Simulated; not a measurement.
**GaAs (slab): density, localisation and related maps**

The calculation's input:

```
crystal:
  lattice:
    - [4.161, 0.0, 0.0]
    - [-2.0805, 3.6035317051, 0.0]
    - [0.0, 0.0, 28.0]
  atoms:
    - { symbol: Ga, position: [0.3333333333, 0.6666666667, 0.5025535714] }
    - { symbol: As, position: [0.6666666667, 0.3333333333, 0.4974464286] }
  periodic: [true, true, false]
basis:
  ecutwfc: 420
kpoints:
  mp_grid: { grid: [9, 9, 1] }
hamiltonian:
  xc: pbe
  pseudopotentials: { kind: paw, paw: { folder: soft_1 } }
  dispersion: d3bj
scf:
  occupations: { method: gaussian, width: 0.02 }
output:
  forces: true
  stress: true
  eigenvalues: true
  write_density: true
  write_potential: true
  elf: true
  volumetric_format: npy
```

Run with:

```sh
dft run input.yaml --threads 1 --pin off --max-ram 3072MiB --backend cpu --events-out ev --progress --plain --runs-dir out
```

A point of a scan over the structure, not its minimum; PAW files of the earlier set (soft_1).

Level of theory: DFT PBE+D3(BJ), scalar-relativistic, plane waves, PAW.

Core electrons are frozen (PAW), and the valence fields are smoothed inside the atomic spheres.

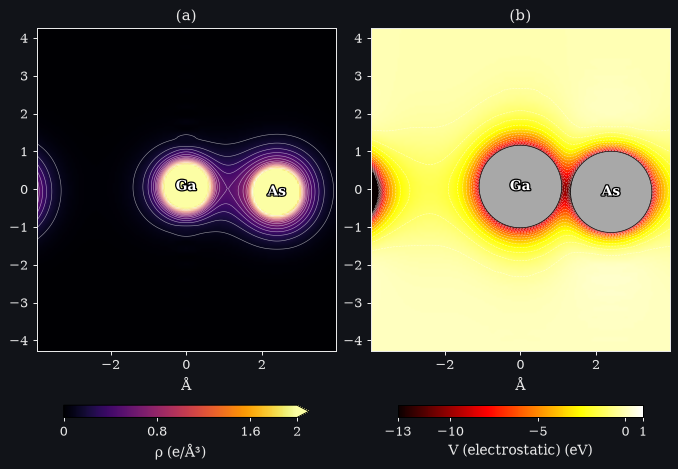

Figure 1. (a) valence charge density (pseudo); (b) electrostatic potential energy of an electron on the (110) plane of the calculation cell, a cut from vacuum to vacuum. Grey discs cover the atomic cores in the potential map.

What does the map show?

- The section cuts through Ga and As sites.
- Ga–As (2.41 Å): ρ is about 0.51 e/Å³ halfway.
- The density dies away to nearly zero in the vacuum.
- Outside the cores the potential energy rises away from the atoms and is highest in the vacuum; its zero is arbitrary.

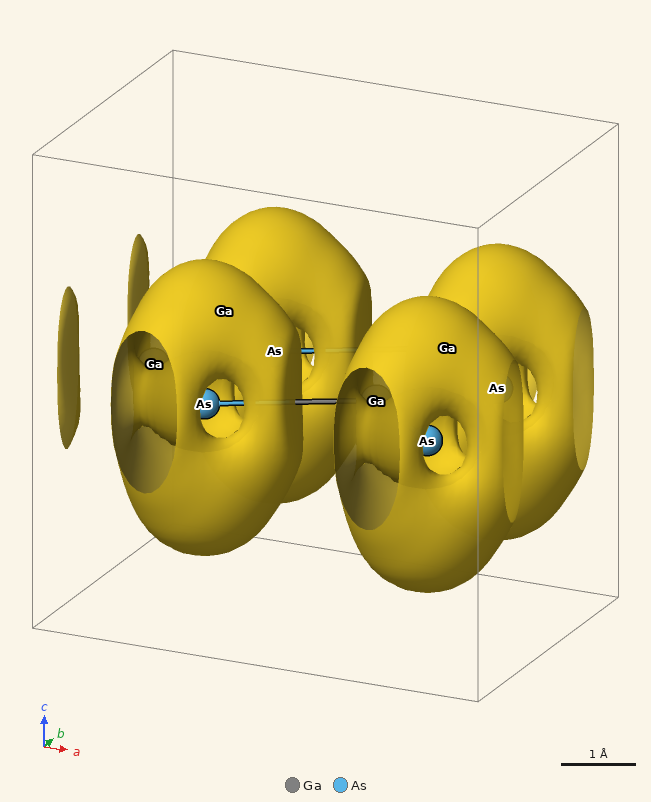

Figure 2. Isosurface of the electron localisation function at 0.6 (yellow), seen at an oblique angle. Only the valence region is drawn (cores and ρ < 0.01 e/Å³ removed). Sticks mark near contacts.

Identify the bonds, lone pairs and shells in this picture.

The surface consists of one region on As in which the atom's valence shell and bonds are merged, counted in one cell of 2 atoms. Counts are for one cell; the picture repeats the cell along the surface. Profiles from the grid: Ga–As (2.41 Å): the ELF is about 0.70 at the midpoint.

Does the calculation make it a metal, or give it a gap?

It is metallic or semimetallic at this level of theory: no gap opens.

The PBE+D3(BJ) single point behind this (2 atoms in its input) took 11 s (wall time) on one thread of Arm Neoverse V2, with a peak memory of 0.5 GiB. The host was shared, so the time is rough. The program was a development build.
